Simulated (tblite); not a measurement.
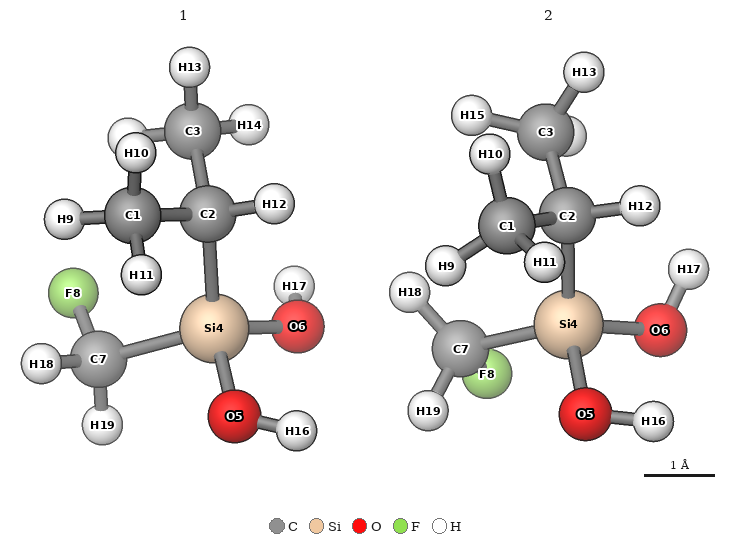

Two geometries of C4H11FO2Si, drawn at one scale. One is the start of a relaxation, the other its converged end. Style: ball-and-stick. Shown from a free direction.

The calculation used tblite 0.8.0, GFN2-xTB geometry optimisation, gas phase. 

Which of the two is the end point?

Answer. Structure 1 is the relaxed one. After 158 geometry steps the energy has fallen by 24.7 kcal/mol. F8 moves most after the best rigid fit: 1.47 Å. Largest moves by element: F 1.47 Å, H 1.35 Å, C 0.26 Å, O 0.22 Å, Si 0.19 Å. Some distances before and after: Si4–O5 1.742 → 1.624 Å, Si4–O6 1.720 → 1.634 Å, Si4–C7 1.848 → 1.918 Å, C2–Si4 1.851 → 1.913 Å. Bond angles that change, for instance: Si4–O5–H16 106.1° → 119.8°, Si4–O6–H17 110.7° → 120.3°, F8–C7–H18 114.0° → 106.2°. Groups turn about Si4–C7 by about 65°, Si4–O6 by about 55°, C2–C3 by about 30°.

Cost: the GFN2-xTB geometry optimisation behind this (19 atoms in its input) took 1.2 s (wall time) on one thread of Arm Neoverse V1, with a peak memory of 0.18 GiB. The host was shared, so the time is rough.
